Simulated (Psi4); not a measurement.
Polarizability calculation of PN

System: PN (phosphorous nitride).
Method: HF/pcseg-3, RHF (Psi4 1.11).

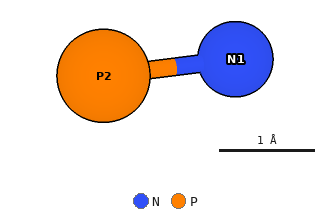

**Figure 1.** The structure as given in the input (ball-and-stick view, seen at a tilt; atoms are numbered from 1 in the order of the input). Bond lengths as drawn: N–P 1.49 Å.

Input (input.inp)
```
memory 1600 mb

molecule system {
  N      0.000000     0.000000     0.000000
  P      0.000000     0.000000     1.490866
  symmetry c1
}

set {
  puream   true
  scf_type pk
}

properties('hf/pcseg-3', properties=['dipole_polarizabilities'])
```

Run on 1 thread of AMD EPYC (Zen 5), 16 GiB of memory available, shared host.

Launch command:
```bash
psi4 -n 1 input.inp input.out
```

Output
```
Psi4 1.11 release

   => Loading Basis Set <=

    Name: PCSEG-3
    Role: ORBITAL
    Keyword: BASIS

         ---------------------------------------------------------
                                   SCF
                              RHF Reference
                        1 Threads,   1525 MiB Core
         ---------------------------------------------------------

  ==> Geometry <==

    Molecular point group: c1
    Full point group: C_inf_v

    Geometry (in Angstrom), charge = 0, multiplicity = 1:

       Center              X                  Y                   Z               Mass
    ------------   -----------------  -----------------  -----------------  -----------------
         N            0.000000000000     0.000000000000    -1.026700247492    14.003074004430
         P            0.000000000000     0.000000000000     0.464165752508    30.973761998420

  Running in c1 symmetry.

  Rotational constants: A = ************  B =      0.78649  C =      0.78649 [cm^-1]
  Rotational constants: A = ************  B =  23578.24836  C =  23578.24836 [MHz]
  Nuclear repulsion =   37.269350243650337

  Charge       = 0
  Multiplicity = 1
  Electrons    = 22
  Nalpha       = 11
  Nbeta        = 11

  ==> Algorithm <==

  SCF Algorithm Type is PK.
  DIIS enabled.
  MOM disabled.
  Fractional occupation disabled.
  Guess Type is SAD.
  Energy threshold   = 1.00e-06
  Density threshold  = 1.00e-06
  Integral threshold = 1.00e-12

  ==> Primary Basis <==

  Basis Set: PCSEG-3
    Blend: PCSEG-3
    Number of shells: 34
    Number of basis functions: 124
    Number of Cartesian functions: 156
    Spherical Harmonics?: true
    Max angular momentum: 4

  ==> Integral Setup <==

  Using in-core PK algorithm.
   Calculation information:
      Number of atoms:                   2
      Number of AO shells:              34
      Number of primitives:             73
      Number of atomic orbitals:       156
      Number of basis functions:       124

      Integral cutoff                 1.00e-12
      Number of threads:                 1

  Performing in-core PK
  Using 60070250 doubles for integral storage.
  We computed 175427 shell quartets total.
  Whereas there are 177310 unique shell quartets.

  ==> DiskJK: Disk-Based J/K Matrices <==

    J tasked:                  Yes
    K tasked:                  Yes
    wK tasked:                  No
    Memory [MiB]:             1144
    Schwarz Cutoff:          1E-12

  Minimum eigenvalue in the overlap matrix is 3.3284091935E-04.
  Reciprocal condition number of the overlap matrix is 6.4717535166E-05.
    Using symmetric orthogonalization.

  ==> Pre-Iterations <==

  SCF Guess: Superposition of Atomic Densities via on-the-fly atomic UHF (no occupation information).

   -------------------------
    Irrep   Nso     Nmo
   -------------------------
     A        124     124
   -------------------------
    Total     124     124
   -------------------------

  ==> Iterations <==

                        Total Energy        Delta E     RMS |[F,P]|

   @RHF iter SAD:  -394.31773472227451   -3.94318e+02   0.00000e+00
   @RHF iter   1:  -395.04079241060151   -7.23058e-01   4.24180e-03 DIIS/ADIIS
   @RHF iter   2:  -394.98195007412028    5.88423e-02   5.12320e-03 DIIS/ADIIS
   @RHF iter   3:  -395.17967411488803   -1.97724e-01   2.59511e-04 DIIS/ADIIS
   @RHF iter   4:  -395.18058101479852   -9.06900e-04   1.18981e-04 DIIS/ADIIS
   @RHF iter   5:  -395.18075891219883   -1.77897e-04   4.76176e-05 DIIS
   @RHF iter   6:  -395.18079392901257   -3.50168e-05   8.92857e-06 DIIS
   @RHF iter   7:  -395.18079622317128   -2.29416e-06   1.97771e-06 DIIS
   @RHF iter   8:  -395.18079632608840   -1.02917e-07   3.15935e-07 DIIS
  Energy and wave function converged.

  ==> Post-Iterations <==

    Orbital Energies [Eh]
    ---------------------

    Doubly Occupied:

       1A    -79.940021     2A    -15.613656     3A     -7.528844
       4A     -5.420575     5A     -5.420575     6A     -5.420024
       7A     -1.136023     8A     -0.664352     9A     -0.485446
      10A     -0.442894    11A     -0.442894

    Virtual:

      12A      0.033929    13A      0.033929    14A      0.110054
      15A      0.173753    16A      0.173753    17A      0.192696
      18A      0.227386    19A      0.264152    20A      0.264152
      21A      0.376019    22A      0.409804    23A      0.409804
      24A      0.559866    25A      0.559866    26A      0.595307
      27A      0.773488    28A      0.773488    29A      0.774697
      30A      0.784987    31A      0.784987    32A      0.840723
      33A      0.936683    34A      0.936683    35A      0.968700
      36A      1.074926    37A      1.074926    38A      1.277956
      39A      1.381220    40A      1.381220    41A      1.401027
      42A      1.401027    43A      1.526196    44A      1.526196
      45A      1.577042    46A      1.653389    47A      1.653389
      48A      1.912607    49A      1.958909    50A      1.958909
      51A      2.219919    52A      2.219919    53A      2.349185
      54A      2.489584    55A      2.489584    56A      2.495641
      57A      2.759111    58A      2.759111    59A      2.816192
      60A      2.886439    61A      2.886439    62A      3.060758
      63A      3.060758    64A      3.067705    65A      3.067705
      66A      3.109437    67A      3.332001    68A      3.332001
      69A      3.363177    70A      3.481275    71A      3.481275
      72A      3.655585    73A      3.655585    74A      3.950147
      75A      4.029496    76A      4.029496    77A      4.087833
      78A      4.087833    79A      4.374181    80A      4.598987
      81A      4.598987    82A      4.980402    83A      4.980402
      84A      5.080764    85A      5.080764    86A      5.203234
      87A      5.203234    88A      5.456709    89A      5.456709
      90A      5.504639    91A      5.992118    92A      5.992118
      93A      6.329476    94A      6.329476    95A      6.508112
      96A      6.941449    97A      7.563880    98A      7.563880
      99A      7.627469   100A      7.627469   101A      7.875452
     102A      7.875452   103A      8.338127   104A      8.338127
     105A      8.526683   106A      8.526683   107A      8.633507
     108A      8.871350   109A      8.871350   110A      9.334450
     111A      9.492946   112A      9.492946   113A     16.425038
     114A     18.279948   115A     18.279948   116A     18.564849
     117A     18.564849   118A     19.393399   119A     19.419000
     120A     19.419000   121A     19.694692   122A     19.694692
     123A     19.847078   124A     33.098840

    Final Occupation by Irrep:
              A
    DOCC [    11 ]
    NA   [    11 ]
    NB   [    11 ]

  @RHF Final Energy:  -395.18079632608840

   => Energetics <=

    Nuclear Repulsion Energy =             37.2693502436503366
    One-Electron Energy =                -619.8696378860597633
    Two-Electron Energy =                 187.4194913163210288
    Total Energy =                       -395.1807963260883980

Computation Completed

Properties will be evaluated at   0.000000,   0.000000,   0.000000 [a0]

Properties computed using the HF density matrix

 Multipole Moments:

 ------------------------------------------------------------------------------------
     Multipole            Electronic (a.u.)      Nuclear  (a.u.)        Total (a.u.)
 ------------------------------------------------------------------------------------

 L = 1.  Multiply by 2.5417464519 to convert [e a0] to [Debye]
 Dipole X            :         -0.0000000            0.0000000           -0.0000000
 Dipole Y            :          0.0000000            0.0000000            0.0000000
 Dipole Z            :          1.7207338           -0.4240837            1.2966500
 Magnitude           :                                                    1.2966500

 ------------------------------------------------------------------------------------

         ---------------------------------------------------------
                       CPSCF Linear Response Solver
         ---------------------------------------------------------

   ==> Requested Responses <==

    Dipole polarizabilities

   ==> Coupled-Perturbed RHF Solver <==

    Maxiter             =         100
    Convergence         =   1.000E-06
    Number of equations =           3
   -----------------------------------------------------
     Iter   Residual RMS      Max RMS  Remain  Time [s]
   -----------------------------------------------------
    Guess      2.385e+00    2.696e+00       3         1
        1      8.964e-01    1.191e+00       3         1
        2      2.086e-01    2.977e-01       3         2
        3      5.002e-02    6.639e-02       3         3
        4      1.720e-02    1.940e-02       3         3
        5      5.854e-03    8.217e-03       3         4
        6      1.690e-03    2.423e-03       3         4
        7      3.355e-04    4.852e-04       3         5
        8      5.133e-05    7.525e-05       3         6
        9      7.702e-06    1.319e-05       3         6
       10      1.509e-06    1.991e-06       2         7
       11      5.231e-07    4.478e-07       0         7
   -----------------------------------------------------

    Solver has converged.

   ==> Response Properties <==

    => Dipole polarizabilities <=

              X          Y          Z
    ----- ---------- ---------- ----------
      X     20.67740   -0.00000   -0.00000
      Y     -0.00000   20.67740    0.00000
      Z      0.00001    0.00000   36.03722

	total time  =          9 seconds =       0.15 minutes

    Psi4 run time: 0:00:09.50
```

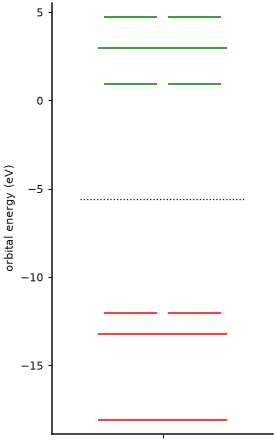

**Figure 2.** Orbital energies near the frontier; the dotted line parts filled from empty levels, and levels within 0.02 eV of each other stand side by side. Highest filled −12.05 eV, lowest empty 0.92 eV, 12.97 eV apart.

Key numbers

```tsv
quantity	value
outcome	converged
total energy	−395.180796 hartree
basis functions	124
HOMO	−12.05 eV
LUMO	0.92 eV
dipole moment	3.30 D
wall time	10 s
peak memory	0.74 GiB
```
